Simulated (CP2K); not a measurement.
**C2H6AlS (SMILES [CH3][Al]([CH3])[S]): MNDOD**

Aim: the energy difference between two shapes of C2H6AlS at MNDOD, from 2 runs. 

The calculation is run with CP2K 2026.2.

1 further run of the same task is left out (it didn't finish).

## (1) Starting point

C2H6AlS: 10 atoms, total charge 0, spin state doublet. As SMILES, `[CH3][Al]([CH3])[S]`. The shape comes from GFN2-xTB, which is rough for such elements, and wasn't checked as a minimum.

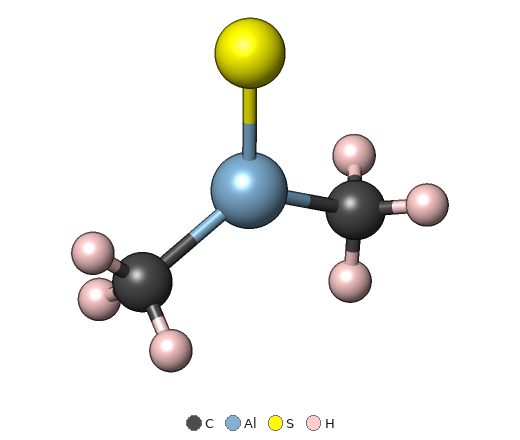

The structure, seen from a chosen angle (carbon dark grey, aluminium light blue, sulfur yellow, hydrogen pink).

## (2) Energy and forces at MNDOD

The input, calc.inp:

```
&GLOBAL
  PROJECT_NAME calc
  RUN_TYPE ENERGY_FORCE
  PRINT_LEVEL MEDIUM
&END GLOBAL

&FORCE_EVAL
  METHOD Quickstep
  &DFT
    MULTIPLICITY 2
    UKS T
    &QS
      METHOD MNDOD
      EPS_DEFAULT 1.0E-10
      &SE
        &COULOMB
          CUTOFF [angstrom] 50
          RC_RANGE [angstrom] 0
        &END COULOMB
        &EXCHANGE
          CUTOFF [angstrom] 50
          RC_RANGE [angstrom] 0
        &END EXCHANGE
      &END SE
    &END QS
    &POISSON
      PERIODIC NONE
      POISSON_SOLVER ANALYTIC
    &END POISSON
    &SCF
      SCF_GUESS ATOMIC
      EPS_SCF 1.0E-07
      MAX_SCF 50
      &OT
        MINIMIZER DIIS
        PRECONDITIONER FULL_ALL
      &END OT
      &OUTER_SCF
        EPS_SCF 1.0E-07
        MAX_SCF 10
      &END OUTER_SCF
    &END SCF
    &PRINT
      &MOMENTS
        PERIODIC F
        REFERENCE COM
        MAX_MOMENT 1
      &END MOMENTS
      &MO_CUBES
        NLUMO 5
        NHOMO -1
        WRITE_CUBE F
      &END MO_CUBES
      &HIRSHFELD OFF
      &END HIRSHFELD
    &END PRINT
  &END DFT
  &SUBSYS
    &CELL
      ABC 15.3 16.1 15.5
      PERIODIC NONE
    &END CELL
    &COORD
      SCALED T
      C    0.43514412   0.58653634   0.44415290
      Al   0.47275131   0.47094565   0.47240065
      C    0.54743170   0.43470528   0.57102968
      S    0.42735784   0.37320528   0.38619806
      H    0.39361471   0.58933758   0.38670000
      H    0.39842974   0.61408292   0.49753548
      H    0.49155654   0.62679472   0.43261806
      H    0.56810425   0.48793137   0.60978774
      H    0.60638529   0.40237422   0.54918839
      H    0.51291405   0.39164255   0.61380194
    &END COORD
  &END SUBSYS
  &PRINT
    &FORCES ON
    &END FORCES
  &END PRINT
&END FORCE_EVAL
```

On the command line:

```console
OMP_NUM_THREADS=1 cp2k.psmp -i calc.inp -o calc.out
```

The program printed:

```text
CP2K| version string:                                       CP2K version 2026.2
[...]
 GLOBAL| Method name                                                        CP2K
[...]
 GLOBAL| Run type                                                   ENERGY_FORCE
[...]
                             - Atoms:                                         10
[...]
                             - Spherical basis functions:                     32
[...]
 Number of electrons:                                                         12
[...]
     1 OT DIIS     0.15E+00    0.1     0.17150902       -16.7674937179 -1.68E+01
[...]
    17 OT DIIS     0.15E+00    0.1     0.00000004       -21.3185670846 -4.08E-12
  *** SCF run converged in    17 steps ***
  Core-core repulsion energy [eV]:                           1113.16927785201710
  Core Hamiltonian energy [eV]:                              -895.25981173941375
  Two-electron integral energy [eV]:                        -1596.03435664444396
  Electronic energy [eV]:                                   -1693.27699006163562
  Total energy [eV]:                                         -580.10771220961851
  Atomic reference energy [eV]:                               578.28083178935799
  Heat of formation [kcal/mol]:                               -42.12886665244081
[...]
 SE_DIPOLE| Moment [Debye]         -0.38298611      -0.87876634      -0.73881543
 SE_DIPOLE| Derivative [a.u.]       0.00000000       0.00000000       0.00000000
 *** WARNING in qs_scf_post_se.F:140 :: Printing of MO cube files not ***
 *** implemented for Semi-Empirical method.                           ***
 ENERGY| Total FORCE_EVAL ( QS ) energy [hartree]            -21.318567084557159
 FORCES| Atomic forces [hartree/bohr]
 FORCES|   Atom     x               y               z               |f|
 FORCES|      1  1.17089475E-02 -3.54704625E-02  9.40858400E-03   3.85197951E-02
 FORCES|      2 -3.77556888E-03 -8.25092350E-03 -7.19905152E-03   1.15827027E-02
 FORCES|      3 -2.17442077E-02  1.19744635E-02 -2.88567158E-02   3.80645293E-02
 FORCES|      4  9.77222440E-03  2.21914973E-02  1.88058491E-02   3.06858091E-02
 FORCES|      5 -9.22631538E-03 -2.34301703E-03 -1.35601560E-02   1.65678138E-02
 FORCES|      6 -9.66914539E-03  4.67260201E-03  1.53263994E-02   1.87142753E-02
 FORCES|      7  1.63848576E-02  8.33339699E-03 -3.08685785E-03   1.86396823E-02
 FORCES|      8  4.54657784E-03  1.55537613E-02  9.09067654E-03   1.85803999E-02
 FORCES|      9  1.34789117E-02 -6.77924805E-03 -8.69141547E-03   1.74120639E-02
 FORCES|     10 -1.14762817E-02 -9.88206991E-03  8.76268763E-03   1.74970009E-02
 FORCES| Sum    -3.46944695E-17  6.10622664E-16 -2.01227923E-16
 FORCES| Total atomic force                                       6.43860560E-16
[...]
```

It took 6 s on 1 thread of AMD EPYC, shared host; peak memory 0.18 GiB.

## (3) The distorted shape at the same level

The input, gas.inp:

```
&GLOBAL
  PROJECT gas
  RUN_TYPE ENERGY_FORCE
  PRINT_LEVEL MEDIUM
&END GLOBAL
&FORCE_EVAL
  METHOD QS
  &DFT
    MULTIPLICITY 2
    LSD T
    # Quickstep
    &QS
      METHOD MNDOD
      EPS_DEFAULT 1.0E-10
      &SE
        &COULOMB
          CUTOFF [angstrom] 50
          RC_RANGE [angstrom] 0
        &END COULOMB
        &EXCHANGE
          CUTOFF [angstrom] 50
          RC_RANGE [angstrom] 0
        &END EXCHANGE
      &END SE
    &END QS
    # isolated system
    &POISSON
      PERIODIC NONE
      POISSON_SOLVER ANALYTIC
    &END POISSON
    &SCF
      SCF_GUESS ATOMIC
      EPS_SCF 1.0E-07
      MAX_SCF 50
      &OT
        MINIMIZER DIIS
        PRECONDITIONER FULL_ALL
      &END OT
      &OUTER_SCF
        EPS_SCF 1.0E-07
        MAX_SCF 10
      &END OUTER_SCF
    &END SCF
    &PRINT
      &MOMENTS
        PERIODIC F
        REFERENCE COM
        MAX_MOMENT 1
      &END MOMENTS
      &MO_CUBES
        NLUMO 5
        NHOMO -1
        WRITE_CUBE F
      &END MO_CUBES
      &HIRSHFELD OFF
      &END HIRSHFELD
    &END PRINT
  &END DFT
  &SUBSYS
    &CELL
      ABC 15 15.9 15.6
      PERIODIC NONE
    &END CELL
    &COORD
      SCALED T
      C    0.43148343   0.58469355   0.43866596
      Al   0.47202683   0.46886695   0.45694051
      C    0.54384363   0.43063003   0.56964686
      S    0.43259663   0.37687745   0.38359878
      H    0.40080757   0.58062091   0.38734308
      H    0.39920803   0.60979469   0.48714417
      H    0.49620777   0.62312255   0.42120814
      H    0.56810457   0.48160066   0.61005083
      H    0.60079197   0.38678406   0.55030000
      H    0.52528210   0.38172418   0.61640122
    &END COORD
  &END SUBSYS
  &PRINT
    &FORCES ON
    &END FORCES
  &END PRINT
&END FORCE_EVAL
```

On the command line:

```console
OMP_NUM_THREADS=1 cp2k.psmp gas.inp > gas.out
```

The program printed:

```text
CP2K| version string:                                       CP2K version 2026.2
[...]
 GLOBAL| Method name                                                        CP2K
[...]
 GLOBAL| Run type                                                   ENERGY_FORCE
[...]
                             - Atoms:                                         10
[...]
                             - Spherical basis functions:                     32
[...]
 Number of electrons:                                                         12
[...]
     1 OT DIIS     0.15E+00    0.1     0.17329451       -16.5973257301 -1.66E+01
[...]
    20 OT DIIS     0.15E+00    0.0     0.00000003       -21.2368346648 -8.13E-12
  *** SCF run converged in    20 steps ***
  Core-core repulsion energy [eV]:                           1133.98281082592666
  Core Hamiltonian energy [eV]:                              -893.81936562838837
  Two-electron integral energy [eV]:                        -1636.09421031915849
  Electronic energy [eV]:                                   -1711.86647078796750
  Total energy [eV]:                                         -577.88365996204095
  Atomic reference energy [eV]:                               578.28083178935799
  Heat of formation [kcal/mol]:                                 9.15900064699223
[...]
 SE_DIPOLE| Moment [Debye]         -0.04239959      -0.63595280       0.62653947
 SE_DIPOLE| Derivative [a.u.]       0.00000000       0.00000000       0.00000000
 *** WARNING in qs_scf_post_se.F:140 :: Printing of MO cube files not ***
 *** implemented for Semi-Empirical method.                           ***
 ENERGY| Total FORCE_EVAL ( QS ) energy [hartree]            -21.236834664798405
 FORCES| Atomic forces [hartree/bohr]
 FORCES|   Atom     x               y               z               |f|
 FORCES|      1  1.93342823E-01 -4.17516847E-02  5.81453627E-02   2.06168702E-01
 FORCES|      2  3.43369584E-02  2.10657823E-02  8.89348644E-02   9.76330067E-02
 FORCES|      3  6.19189182E-03 -2.47714656E-02 -4.19255473E-02   4.90888638E-02
 FORCES|      4 -1.22639806E-02 -3.90516774E-02 -3.00709384E-02   5.07907478E-02
 FORCES|      5 -1.11550498E-01 -2.18010043E-03 -1.71974382E-01   2.04996230E-01
 FORCES|      6 -5.78212544E-02  5.21865338E-02  9.40123512E-02   1.22086256E-01
 FORCES|      7 -2.14021392E-02 -9.77139790E-03  1.43833491E-02   2.75755782E-02
 FORCES|      8  4.24800748E-03  2.03178649E-02 -2.04399911E-03   2.08575917E-02
 FORCES|      9  4.81275273E-03  2.45664351E-02 -1.72083764E-02   3.03776322E-02
 FORCES|     10 -3.98945617E-02 -6.10290036E-04  7.74731532E-03   4.06444265E-02
 FORCES| Sum    -6.93889390E-17 -6.66133815E-16  3.74700271E-16
 FORCES| Total atomic force                                       7.67430373E-16
[...]
```

Wall time 5.7 s (1 thread of AMD EPYC, shared host); peak memory 0.18 GiB.

## (4) Outcome

Level: MNDOD.

```
                                                  quantity           value
                                 first shape: total energy    -21.31857 Eh
                                first shape: dipole moment          1.21 D
    first shape: heat of formation at this unrelaxed shape  -42.1 kcal/mol
                     first shape: largest force on an atom      1.981 eV/Å
                             distorted shape: total energy    -21.23683 Eh
                            distorted shape: dipole moment          0.89 D
distorted shape: heat of formation at this unrelaxed shape    9.2 kcal/mol
                 distorted shape: largest force on an atom     10.602 eV/Å
                    energy change with the atoms displaced        2.224 eV
```

In words: With the atoms displaced the energy rises by 2.22 eV (215 kJ/mol). The first shape isn't relaxed at this level, so the change isn't measured from a minimum. The largest force (first shape) is 1.98 eV/Å: the shape isn't a stationary point for this species at this level.
